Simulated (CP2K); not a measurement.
**PBE/TZV2P-MOLOPT-PBE-GTH (core potential) run of CuOH (SMILES [Cu]O)**

Aim: the vertical singlet–triplet gap of CuOH at PBE/TZV2P-MOLOPT-PBE-GTH (core potential), from 2 runs. 

The results are computed with CP2K 2026.2.

2 further runs of the same task are left out: 2 set aside as unsound or not needed.

## (1) The system as given

CuOH has 3 atoms, charge 0, and is taken as a singlet. As SMILES, `[Cu]O`. The shape is that of a PBE0-D4/def2-TZVP optimisation.

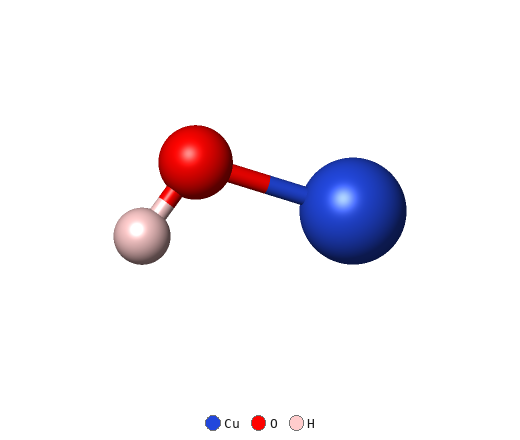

The structure, seen from a chosen angle (copper blue, oxygen red, hydrogen pink).

## (2) A single-point energy at PBE/TZV2P-MOLOPT-PBE-GTH (core potential)

Input file calc.inp:

```
&GLOBAL
 PROJECT_NAME calc
 RUN_TYPE ENERGY
 PRINT_LEVEL MEDIUM
&END GLOBAL

&FORCE_EVAL
 METHOD QUICKSTEP
 &DFT
  BASIS_SET_FILE_NAME BASIS_MOLOPT_UZH
  POTENTIAL_FILE_NAME POTENTIAL_UZH
  &QS
   METHOD GPW
   EPS_DEFAULT 1.0E-10
  &END QS
  &MGRID
   CUTOFF 400
   REL_CUTOFF 50
   NGRIDS 4
  &END MGRID
  &POISSON
   PERIODIC NONE
   POISSON_SOLVER MULTIPOLE
  &END POISSON
  &SCF
   SCF_GUESS ATOMIC
   EPS_SCF 1.0E-06
   MAX_SCF 50
   &OT
    MINIMIZER DIIS
    PRECONDITIONER FULL_ALL
   &END OT
   &OUTER_SCF
    EPS_SCF 1.0E-06
    MAX_SCF 8
   &END OUTER_SCF
  &END SCF
  &XC
   &XC_FUNCTIONAL PBE
   &END XC_FUNCTIONAL
  &END XC
  &PRINT
   &MOMENTS
    PERIODIC F
    REFERENCE COM
    MAX_MOMENT 1
   &END MOMENTS
   &MO_CUBES
    NLUMO 5
    NHOMO -1
    WRITE_CUBE F
   &END MO_CUBES
   &HIRSHFELD OFF
   &END HIRSHFELD
  &END PRINT
 &END DFT
 &SUBSYS
  &CELL
   ABC 8.9 7.9 7.9
   PERIODIC NONE
  &END CELL
  &COORD
   SCALED T
   Cu   0.39366798   0.55416329   0.44089430
   O    0.56958483   0.55701899   0.54937278
   H    0.60633202   0.44298101   0.55910570
  &END COORD
  &KIND Cu
   BASIS_SET TZV2P-MOLOPT-PBE-GTH-q11
   POTENTIAL GTH-PBE-q11
  &END KIND
  &KIND O
   BASIS_SET TZV2P-MOLOPT-PBE-GTH-q6
   POTENTIAL GTH-PBE-q6
  &END KIND
  &KIND H
   BASIS_SET TZV2P-MOLOPT-PBE-GTH-q1
   POTENTIAL GTH-PBE-q1
  &END KIND
 &END SUBSYS
&END FORCE_EVAL
```

On the command line:

```
$ OMP_NUM_THREADS=1 cp2k.psmp -i calc.inp -o calc.out
```

The log of the run:

```text
CP2K| version string:                                       CP2K version 2026.2
[...]
 GLOBAL| Method name                                                        CP2K
[...]
 GLOBAL| Run type                                                         ENERGY
[...]
 DFT| Spin restricted Kohn-Sham (RKS) calculation                            RKS
 DFT| Multiplicity                                                             1
[...]
 DFT| Charge                                                                   0
[...]
 FUNCTIONAL| PBE:
 QS| Method:                                                                 GPW
[...]
 QS| Density cutoff [a.u.]:                                                200.0
[...]
 QS| Relative density cutoff [a.u.]:                                        25.0
[...]
                             - Atoms:                                          3
[...]
                             - Spherical basis functions:                     84
[...]
 Number of electrons:                                                         18
[...]
     1 OT DIIS     0.15E+00    0.6     0.12050883       -63.3160547569 -6.33E+01
[...]
    33 OT DIIS     0.15E+00    0.6     0.00000076       -64.3100513336 -1.38E-10
  *** SCF run converged in    33 steps ***
[...]
  Overlap energy of the core charge distribution:               0.00000016080781
  Self energy of the core charge distribution:               -107.61622373785647
  Core Hamiltonian energy:                                     34.61537214886802
  Hartree energy:                                              20.21395684871355
  Exchange-correlation energy:                                -11.52315675411310
  Total energy:                                               -64.31005133358019
[...]
                     Mulliken Population Analysis
 #  Atom  Element  Kind  Atomic population                           Net charge
       1     Cu       1         10.643887                              0.356113
       2     O        2          6.469569                             -0.469569
       3     H        3          0.886543                              0.113457
 # Total charge                             18.000000                  0.000000
[...]
  Dipole moment [Debye]
    X= -0.2491583E+01 Y= -0.9609858E+00 Z= -0.1495207E+01  Total=      3.0605758
[...]
 WARNING : did not converge in ot_eigensolver
 number of iterations          299  exceeded maximum
 current gradient / target gradient   1.0526288006970409E-003  /    1.0000000000000001E-005
[...]
 HOMO - LUMO gap [eV] :    1.620050
 ENERGY| Total FORCE_EVAL ( QS ) energy [hartree]            -64.310051333580191
[...]
```

Wall time 23 s (1 thread of Arm Neoverse V1, shared host); peak memory 0.48 GiB.

## (3) The triplet at the same level

Input file mol.inp:

```
&GLOBAL
 PROJECT mol
 RUN_TYPE ENERGY
 PRINT_LEVEL MEDIUM
&END GLOBAL

&FORCE_EVAL
 METHOD QS
 &DFT
  BASIS_SET_FILE_NAME BASIS_MOLOPT_UZH
  POTENTIAL_FILE_NAME POTENTIAL_UZH
  MULTIPLICITY 3
  LSD T
  &QS
   METHOD GPW
   EPS_DEFAULT 1.0E-10
  &END QS
  &MGRID
   CUTOFF 400
   REL_CUTOFF 50
   NGRIDS 4
  &END MGRID
  &POISSON
   PERIODIC NONE
   POISSON_SOLVER MULTIPOLE
  &END POISSON
  &SCF
   SCF_GUESS ATOMIC
   EPS_SCF 1.0E-06
   MAX_SCF 40
   &OT
    MINIMIZER DIIS
    PRECONDITIONER FULL_ALL
   &END OT
   &OUTER_SCF
    EPS_SCF 1.0E-06
    MAX_SCF 8
   &END OUTER_SCF
  &END SCF
  &XC
   &XC_FUNCTIONAL PBE
   &END XC_FUNCTIONAL
  &END XC
  &PRINT
   &MOMENTS
    PERIODIC F
    REFERENCE COM
    MAX_MOMENT 1
   &END MOMENTS
   &MO_CUBES
    NLUMO 3
    NHOMO -1
    WRITE_CUBE F
   &END MO_CUBES
   &HIRSHFELD OFF
   &END HIRSHFELD
  &END PRINT
 &END DFT
 &SUBSYS
  &CELL
   ABC 8.9 7.9 7.9
   PERIODIC NONE
  &END CELL
  &COORD
   SCALED T
   Cu   0.39366798   0.55416329   0.44089430
   O    0.56958483   0.55701899   0.54937278
   H    0.60633202   0.44298101   0.55910570
  &END COORD
  &KIND Cu
   BASIS_SET TZV2P-MOLOPT-PBE-GTH-q11
   POTENTIAL GTH-PBE-q11
  &END KIND
  &KIND O
   BASIS_SET TZV2P-MOLOPT-PBE-GTH-q6
   POTENTIAL GTH-PBE-q6
  &END KIND
  &KIND H
   BASIS_SET TZV2P-MOLOPT-PBE-GTH-q1
   POTENTIAL GTH-PBE-q1
  &END KIND
 &END SUBSYS
&END FORCE_EVAL
```

On the command line:

```
$ OMP_NUM_THREADS=1 cp2k.psmp -i mol.inp > mol.out 2>&1
```

The log of the run:

```text
CP2K| version string:                                       CP2K version 2026.2
[...]
 GLOBAL| Method name                                                        CP2K
[...]
 GLOBAL| Run type                                                         ENERGY
[...]
 DFT| Spin unrestricted (spin-polarized) Kohn-Sham calculation               UKS
 DFT| Multiplicity                                                             3
[...]
 DFT| Charge                                                                   0
[...]
 FUNCTIONAL| PBE:
 QS| Method:                                                                 GPW
[...]
 QS| Density cutoff [a.u.]:                                                200.0
[...]
 QS| Relative density cutoff [a.u.]:                                        25.0
[...]
                             - Atoms:                                          3
[...]
                             - Spherical basis functions:                     84
[...]
 Number of electrons:                                                         10
[...]
     1 OT DIIS     0.15E+00    1.0     0.05280302       -63.5365749563 -6.35E+01
[...]
    25 OT DIIS     0.15E+00    1.1     0.00000098       -64.2664694069 -4.62E-09
  *** SCF run converged in    25 steps ***
[...]
  Overlap energy of the core charge distribution:               0.00000016080781
  Self energy of the core charge distribution:               -107.61622373785647
  Core Hamiltonian energy:                                     34.31308378942029
  Hartree energy:                                              20.46663587964458
  Exchange-correlation energy:                                -11.42996549891438
  Total energy:                                               -64.26646940689817
[...]
                     Mulliken Population Analysis
 #  Atom  Element  Kind  Atomic population (alpha,beta) Net charge  Spin moment
       1     Cu       1         6.176312     4.545450     0.278237     1.630862
       2     O        2         3.360284     3.019365    -0.379649     0.340919
       3     H        3         0.463404     0.435185     0.101412     0.028219
 # Total charge and spin       10.000000     8.000000    -0.000000     2.000000
[...]
  Dipole moment [Debye]
    X= -0.9885344E-01 Y= -0.1187086E+01 Z= -0.2930273E+00  Total=      1.2267066
[...]
 WARNING : did not converge in ot_eigensolver
 number of iterations          299  exceeded maximum
 current gradient / target gradient   3.1255380600210260E-004  /    1.0000000000000001E-005
[...]
 WARNING : did not converge in ot_eigensolver
 number of iterations          299  exceeded maximum
 current gradient / target gradient   5.2815236542501449E-005  /    1.0000000000000001E-005
[...]
 HOMO - LUMO gap [eV] :    1.384725
 ENERGY| Total FORCE_EVAL ( QS ) energy [hartree]            -64.266469406898167
[...]
```

Run time: 71 s. Hardware: 1 thread of Arm Neoverse V1, shared host; peak memory 0.6 GiB.

## (4) What came out

At PBE/TZV2P-MOLOPT-PBE-GTH (core potential):

```
                                        quantity         value
                           singlet: total energy  -64.31005 Eh
                          singlet: dipole moment        3.06 D
                            singlet: HOMO energy      -5.30 eV
                            singlet: LUMO energy      -3.68 eV
                          singlet: HOMO–LUMO gap       1.62 eV
                           triplet: total energy  -64.26647 Eh
                          triplet: dipole moment        1.23 D
     triplet: HOMO energy (highest over α and β)      -4.77 eV
                                   triplet: ⟨S²⟩         2.004
vertical energy of the triplet above the singlet      1.186 eV
```

**Reading.** At this shape the triplet lies 1.19 eV (114 kJ/mol) above the singlet.
